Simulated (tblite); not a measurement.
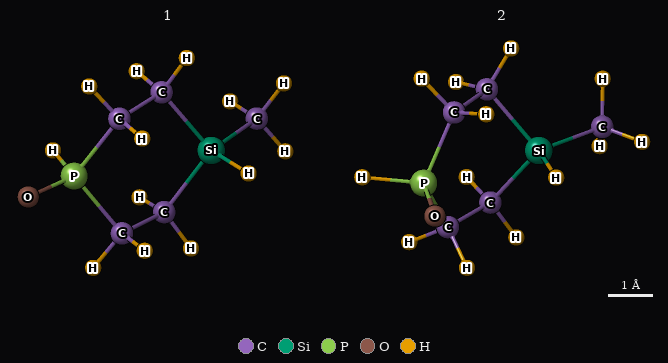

Two geometries of C₅H₁₃OPSi, drawn at one scale. One is the start of a relaxation, the other its converged end. The picture is a ball-and-stick view, seen at a tilt.

These are results of GFN2-xTB geometry optimisation, gas phase in tblite, not measurements. 

**Which geometry has the lower energy?**

Structure 1 is the relaxed one. The energy falls by 1.150 eV in 168 geometry steps. The O atom moves most after the best rigid fit: 1.88 Å. By element the largest moves are O 1.88 Å, H 1.67 Å, P 0.52 Å, C 0.51 Å, Si 0.15 Å. Some distances before and after: P–Si 3.076 → 3.362 Å, C–P 1.752 → 1.824 Å, O–P 1.532 → 1.466 Å, C–Si 1.834 → 1.896 Å. Bond angles that change, for instance: C–P–C 119.7° → 108.2°, O–P–H 104.8° → 113.8°, P–C–H 114.1° → 106.0°. Groups turn about C–P by about 65°, C–Si by about 55°, C–P by about 50°. Cost: 1.6 s on 1 thread of Arm Neoverse V1, on a shared host.
